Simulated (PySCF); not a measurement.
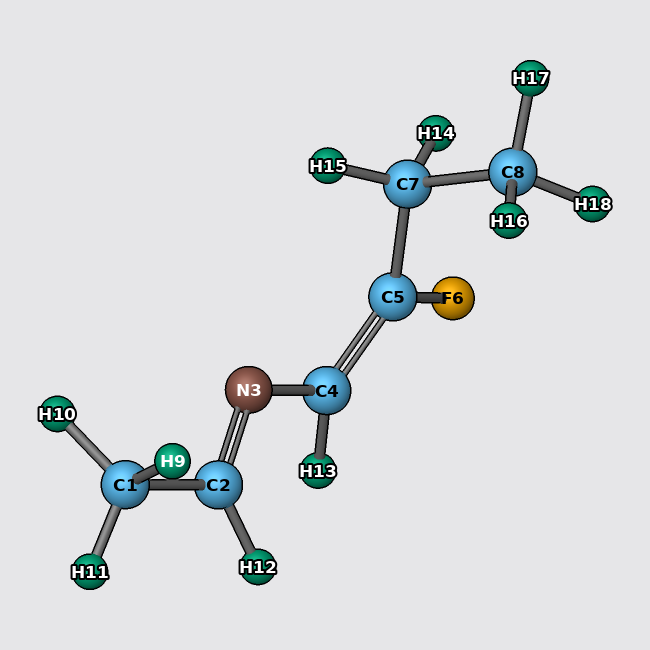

The questions are on isotropic NMR shieldings of the C atoms. Geometry: a frame of a GFN2-xTB molecular-dynamics simulation, not a minimum. Level of theory: GIAO PBE0/pcSseg-1 NMR shielding, non-relativistic, gas phase (PySCF 2.14.0).

Give the isotropic NMR shieldings of the C atoms atom by atom.

```tsv
atom	σ (ppm)
C1	156.6
C2	19.1
C4	59.1
C5	13.2
C7	163.7
C8	167.7
```

Cost: the PBE0/pcSseg-1 NMR shielding run behind this (18 atoms in its input) took 25 s of wall time on one thread (processor not recorded).
